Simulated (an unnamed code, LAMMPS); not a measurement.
# Glassy 79SiO2-9CaO-9Li2O-2NiO (mol %) (124 atoms) in motion, part 3 of 3

Aim: follow glassy 79SiO2-9CaO-9Li2O-2NiO (mol %) (124 atoms) for a short time with forces from DFT, then look at structure and electrons in the last frame.

unnamed code; Kohn-Sham DFT, PBE, PAW (set soft_2), plane waves.

The cell: 34 Si, 4 Ca, 8 Li, 1 Ni and 77 O. The quench rate of 10 K/ps is orders of magnitude faster than experiment. The network of bonds at the start is that of the classical potential that made the cell. Without a Hubbard term or exact exchange, open shells on Ni are likely too delocalised. The Brillouin zone is sampled at Γ only, in a cell whose shortest periodic width is 12 Å.

So far, density (g/cm³): step 4 (structure statistics late in the run) 2.53.

## (5) Single point at the last frame (continued)

The levels nearest the highest filled one (over half full), pooled over k-points and spins:

```
level less the highest filled one (eV)  occupation
                                -0.826           1
                                -0.670           1
                                -0.599           1
                                -0.303           1
                                -0.176           1
                                     0           1
                                 0.923           0
                                  1.67           0
                                  2.68           0
                                  2.69           0
                                  3.84           0
                                  3.85           0
```

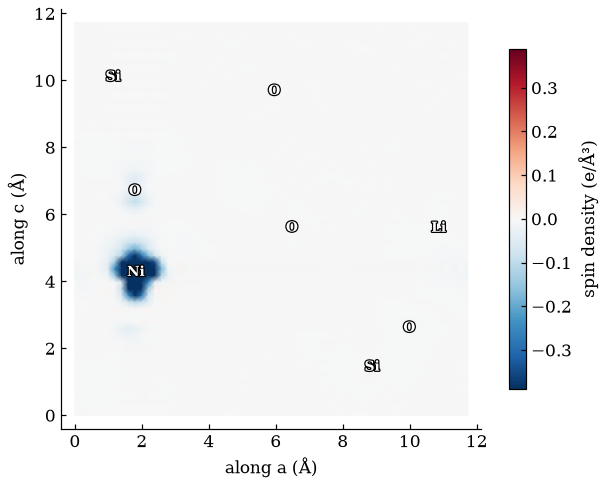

Spin density in the ac plane at fractional y = 0.033, with atoms of Si and Li and Ni and O within 0.2 Å of it. The map starts off the cell's origin, so that atoms lie inside it.

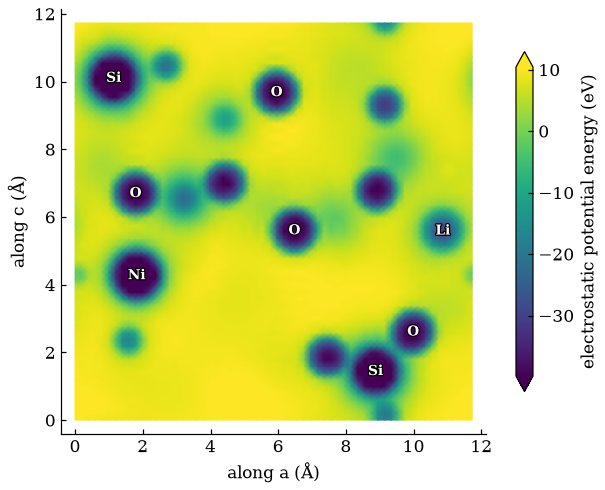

Electrostatic potential energy in the ac plane at fractional y = 0.033, with atoms of Si and Li and Ni and O within 0.2 Å of it. With pseudopotentials it is smooth inside the atoms' cores, unlike the true potential. The map starts off the cell's origin, so that atoms lie inside it.

Mean Löwdin charges: Ca +1.79, Li +0.80, Ni +1.19, O -0.84, Si +1.73 e (they miss 1.3 % of the electrons, so they add up to more than the cell's charge). The cell holds a total moment of -2.00 μB.

A closer look about Li40, which has 5 bonded neighbours where the commonest count for Li is 4: 15 atoms, nearest first, numbered in the order of the input, with positions taken from that point.

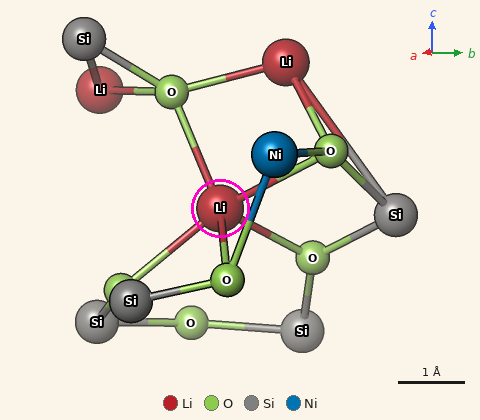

The atoms of the table, within 3.3 Å (arrows a, b, c point along x, y, z); some may hide others; the central atom is ringed.

```csv
atom,x,y,z,distance (Å),bonds,Löwdin charge (e),moment (μB),Fx,Fy,Fz (eV/Å)
Li40,0.00,0.00,0.00,0.00,5,0.79,0.00,0.00,0.37,0.49
O124,-1.26,1.22,-0.76,1.91,3,-0.84,0.00,-0.81,-0.36,-0.44
O48,-0.02,-0.79,1.75,1.92,4,-1.01,-0.01,0.18,-1.02,-0.41
O55,0.33,-1.45,-1.27,1.96,3,-0.82,0.00,0.11,-0.28,0.63
O66,0.56,1.80,0.94,2.10,4,-0.98,-0.07,-2.38,1.31,-0.95
O84,2.06,0.50,-1.02,2.35,4,-0.94,-0.06,-0.25,1.52,0.76
Li45,-0.38,0.91,2.23,2.44,4,0.80,0.00,-0.20,-0.09,0.42
Si13,1.89,-1.02,-1.38,2.55,4,1.70,0.00,1.90,-0.26,0.62
Si14,-0.66,2.60,-0.06,2.68,4,1.56,0.00,1.76,1.92,0.59
Ni47,2.31,1.23,0.92,2.77,4,1.19,-1.47,0.38,0.12,-0.50
O112,-2.10,-0.78,-1.82,2.89,3,-0.80,0.00,-0.56,0.60,-0.93
Si25,-1.07,-2.06,-1.81,2.94,4,1.78,0.00,-1.14,0.01,0.91
Si16,-2.37,0.89,-1.91,3.17,4,1.77,0.00,1.67,-1.34,1.90
Li46,-1.64,-2.18,1.70,3.22,3,0.80,0.00,-0.65,0.65,-0.23
Si22,0.62,-2.04,2.55,3.32,4,1.61,0.00,0.82,0.25,2.62
```

The column of bonds counts only the pairs O-Si within 2.16 Å, O-Li within 2.43 Å, O-Ca within 2.88 Å, O-Ni within 2.23 Å; other neighbours, such as metal atoms beside each other in a compound, aren't counted, and periodic images can show an atom twice.

## (6) Results

```yaml
mean_temperature_second_half: 496.1 K
temperature_swing_second_half: 29.1 K
slope_of_the_conserved_energy_against_time_by_least_squares: -0.2594 meV/atom/ps
free_energy_per_atom: -646.6585 eV/atom
pressure: 2.407 GPa
r_m_s_force_component: 1.105 eV/Å
spacing_of_highest_filled_and_lowest_empty_level: 0.9227 eV
wall_time_of_the_2_dft_runs: 15 min
```

What this shows: Over the second half of 67 fs the temperature averages 496 K with swings of 29 K r.m.s. The conserved energy stays within 0.23 meV/atom, peak to peak. The mean temperature of 496 K lies well off the 300 K of the input, so the thermostat hasn't yet brought the run to equilibrium. The count of bonds goes from 187 in the first frame to 189 in the last, by one set of cutoffs: 2 pairs passed out of them and 4 came within. The run spans 0.07 ps, too short for its means to be equilibrium values. By these cutoffs 50 % of Li atoms have 4, all Ni atoms have 4 and 58 % of O atoms have 2 bonded neighbours. Counting bonds to Si alone, not to Ni, 78 % of the oxygens join two of these atoms and 22 % one.

Filled and empty levels are parted by 0.923 eV (at Γ alone); a semilocal functional tends to put such gaps too low. In a disordered cell it changes from sample to sample, and tail or defect levels can set it. The cell holds a total moment of -2.00 μB.

**Limits.** The starting topology of bonds comes from the classical model; in DFT 2 of its 187 bonded pairs passed out of the cutoffs and 4 came within them. The run was spin polarised, started with a moment on one atom, ending at -2.0 μB in the cell; that starting order needn't be the real material's, and it bears on forces, charges and levels. With open d shells in the cell, the gap can be one between d levels of these ions, not the gap of the host. The pressure of 2.4 GPa is that of one thermal frame at a volume set beforehand, without the kinetic term.

Wall times in the study that this comes from, which may hold more runs than are used here (Li8Ca4Si34NiO77, 124 atoms), on shared hosts:

| program | run | level | k-mesh | cutoff | hardware | wall time |
| --- | --- | --- | --- | --- | --- | --- |
| unnamed code | dynamics of 67 steps | PBE, spin-polarised | 1×1×1 | 420 eV | 8 threads of Arm Neoverse V2 | 14 min |
| unnamed code | SCF and DOS | PBE, spin-polarised | 1×1×1 | 420 eV | 8 threads of Arm Neoverse V2 | 42 s |

[Logs are printed without paths, hosts, clocks, repeated set-up lines and the standing remarks that a program may print on its own settings, such as how far it seeks lower states.]

[Hosts, paths, dates, database ids (printed as entryN), source tags and the programs' standing remarks are cut or masked in the printed files.]
